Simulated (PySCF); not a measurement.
NMR shielding calculation of C3H12GeN2

- system: C3H12GeN2, SMILES CCCN[NH][GeH3]
- method: GIAO PBE0/pcSseg-1 NMR shielding, non-relativistic, gas phase (PySCF 2.14.0)

The geometry comes from this level: GFN2-xTB. Figures and captions count atoms from 1; the log counts them from 0 in places.

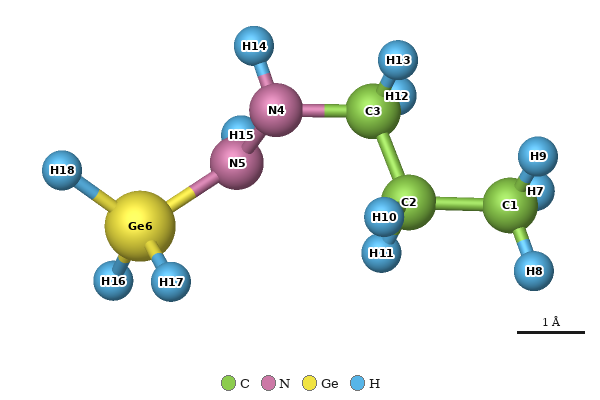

**Figure 1.** The structure (ball-and-stick view, seen at a tilt; atoms are numbered from 1 in the order of the input). Sticks mark near contacts. Bond lengths as drawn: C–C 1.52 to 1.53 Å, C–H 1.09 to 1.10 Å, C–N 1.45 Å, Ge–H 1.49 to 1.51 Å, Ge–N 1.81 Å, H–N 1.02 Å and N–N 1.42 Å.

Input:
```
{"job": {"kind": "nmr", "xc": "PBE0", "basis": "pcSseg-1"}, "charge": 0, "multiplicity": 1}
C     -2.717568    -0.460392    -0.073605
C     -1.237016    -0.195313    -0.308553
C     -0.653534     0.735017     0.751105
N      0.748991     1.000055     0.469250
N      1.556606    -0.145037     0.709719
Ge     2.882494    -0.405106    -0.490650
H     -2.873432    -0.918596     0.901224
H     -3.109487    -1.131099    -0.834107
H     -3.284549     0.467803    -0.110181
H     -1.085953     0.263002    -1.286840
H     -0.681983    -1.134551    -0.291148
H     -0.789338     0.285964     1.750106
H     -1.178018     1.693845     0.730251
H      1.067796     1.789489     1.032312
H      1.679597    -0.358415     1.696387
H      3.540431    -1.691349    -0.108325
H      2.208058    -0.478483    -1.814003
H      3.918146     0.689483    -0.528878
```

The first line tells a small driver script what to run in PySCF; the rest is the geometry in Å.

Command:
```bash
OMP_NUM_THREADS=1 python <driver script> task.json out
```

Log:
```
coarse grid: 62864 points
cycle   1  E = -2307.1398253808  dE = -2.189e-01  |g| = 9.157e-01  |ddm| = 3.724e+00
cycle   2  E = -2307.1137827753  dE =  2.604e-02  |g| = 9.345e-01  |ddm| = 1.023e+00
cycle   3  E = -2307.2141431011  dE = -1.004e-01  |g| = 1.227e-01  |ddm| = 6.319e-01
cycle   4  E = -2307.2165756352  dE = -2.433e-03  |g| = 5.424e-02  |ddm| = 1.298e-01
cycle   5  E = -2307.2171468935  dE = -5.713e-04  |g| = 7.322e-03  |ddm| = 4.679e-02
cycle   6  E = -2307.2171579684  dE = -1.107e-05  |g| = 1.781e-03  |ddm| = 7.877e-03
cycle   7  E = -2307.2171585727  dE = -6.043e-07  |g| = 6.859e-04  |ddm| = 1.834e-03
final grid: 133112 points
cycle   8  E = -2307.2171850496  dE =  2.353e-08  |g| = 9.113e-04  |ddm| = 1.946e-03
cycle   9  E = -2307.2171848742  dE =  1.754e-07  |g| = 1.308e-03  |ddm| = 1.696e-03
cycle  10  E = -2307.2171852202  dE = -3.460e-07  |g| = 6.235e-05  |ddm| = 9.814e-04
cycle  11  E = -2307.2171852210  dE = -7.890e-10  |g| = 1.272e-05  |ddm| = 5.960e-05
```

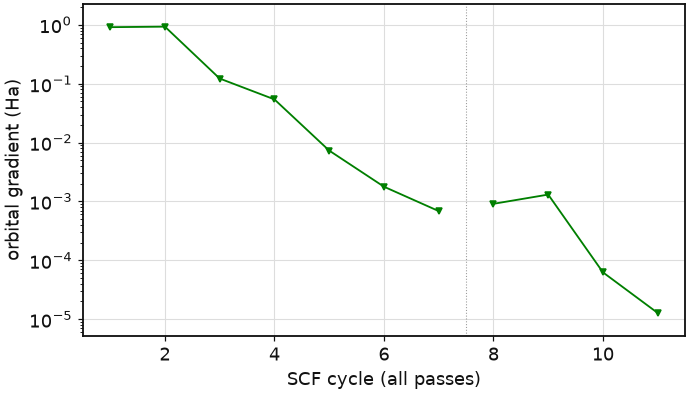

**Figure 2.** Convergence of the self-consistent field: orbital gradient against the SCF cycle. The dotted line marks the change from a coarse to the final integration grid. The first 7 cycles use a coarse grid, the final grid takes over at cycle 8, and the field converges after 11 cycles in all.

```
converged SCF energy = -2307.2171852210

GIAO shielding tensors (ppm)
atom      isotropic    diamagn.    paramagn.     s11        s22        s33       span
  0 C      173.353     245.528     -72.175    164.793    167.136    188.131     23.338
  1 C      161.141     247.123     -85.982    141.680    170.482    171.260     29.580
  2 C      124.553     246.886    -122.332    101.327    112.646    159.687     58.360
  3 N      166.879     315.774    -148.895    135.434    156.712    208.490     73.056
  4 N      202.791     321.172    -118.381    139.121    171.379    297.873    158.752
  5 Ge    1471.191    2754.964   -1283.773   1318.313   1442.874   1652.385    334.073
  6 H       30.911      29.096       1.815     26.396     29.169     37.170     10.774
  7 H       30.464      28.018       2.446     25.766     27.923     37.704     11.938
  8 H       30.878      28.619       2.259     26.489     28.819     37.326     10.838
  9 H       30.371      32.050      -1.679     25.228     30.725     35.161      9.933
 10 H       29.401      32.432      -3.031     23.818     30.297     34.088     10.269
 11 H       29.156      32.369      -3.212     24.257     29.913     33.300      9.043
 12 H       29.063      31.767      -2.705     24.800     28.707     33.681      8.881
 13 H       28.612      33.106      -4.494     18.966     29.956     36.914     17.949
 14 H       30.163      33.169      -3.006     21.190     29.767     39.533     18.343
 15 H       27.487      28.568      -1.081     20.819     22.684     38.957     18.138
 16 H       27.516      29.311      -1.794     19.990     24.614     37.946     17.956
 17 H       27.122      28.250      -1.128     20.094     22.283     38.989     18.895
```

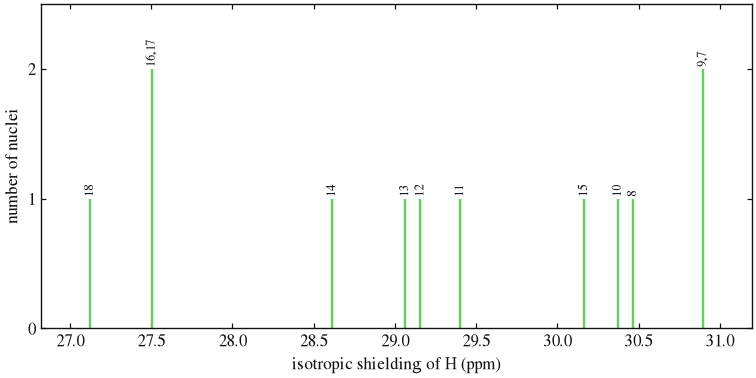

**Figure 3.** Isotropic shieldings of the hydrogen nuclei in this fixed geometry, labelled by atom number; shielding grows to the right, so chemical shift grows to the left. The least shielded is H18 (27.1 ppm), the most shielded H7 (30.9 ppm).

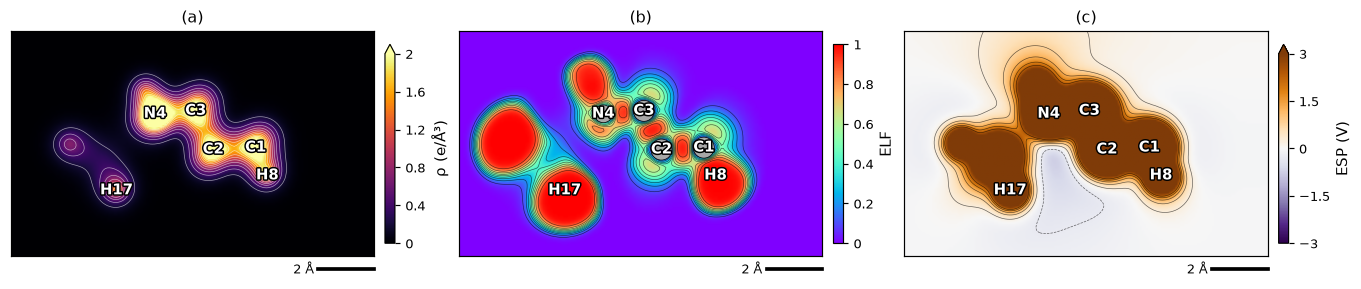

**Figure 4.** (a) total electron density; (b) electron localisation function; (c) molecular electrostatic potential on the plane of atoms C1, C2 and C3. Grey discs, where drawn, cover atomic cores. The section cuts through C, N and H sites.

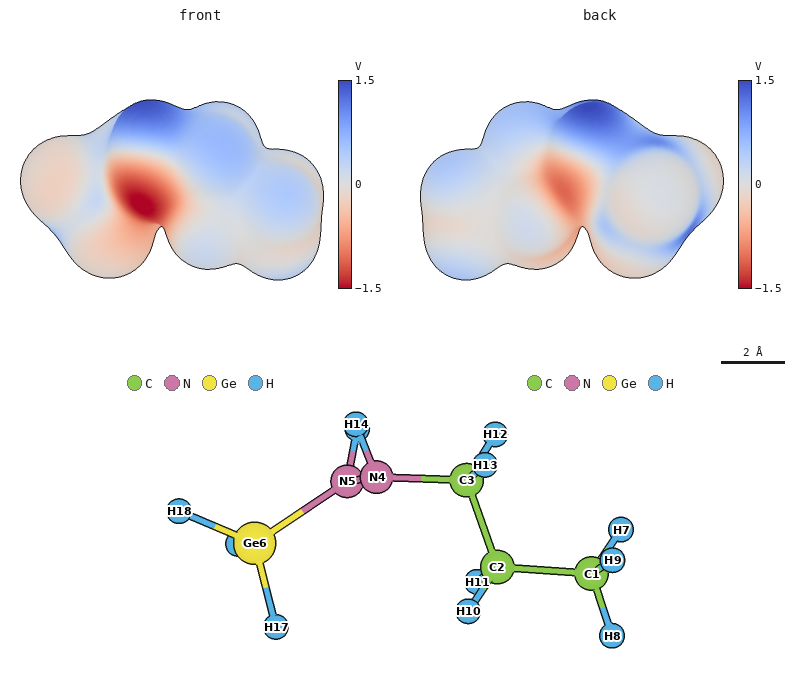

**Figure 5.** The electrostatic potential painted on the density surface at 0.002 e/bohr³, seen at a tilt and from behind; the colour scale runs from red (negative) to blue (positive). The bare structure is drawn below in the same view. A positive charge is drawn to the negative regions and a negative charge to the positive ones. Its dipole moment is 1.62 D.

Summary:

```csv
quantity,value
outcome,converged
total energy,−2307.217185 hartree
HOMO,−6.67 eV
LUMO,0.94 eV
dipole moment,1.62 D
"isotropic shielding, C",124.6 to 173.4 ppm
"isotropic shielding, N",166.9 to 202.8 ppm
"isotropic shielding, Ge",1471.2 ppm
"isotropic shielding, H",27.1 to 30.9 ppm
hardware,"1 CPU thread, shared host"
wall time,33 s
peak memory,0.89 GiB
```

Notes:

Spin–orbit coupling is left out, which matters for the heavy atoms.

Hardware: one thread of Arm Neoverse V1. The machine was shared with other jobs.
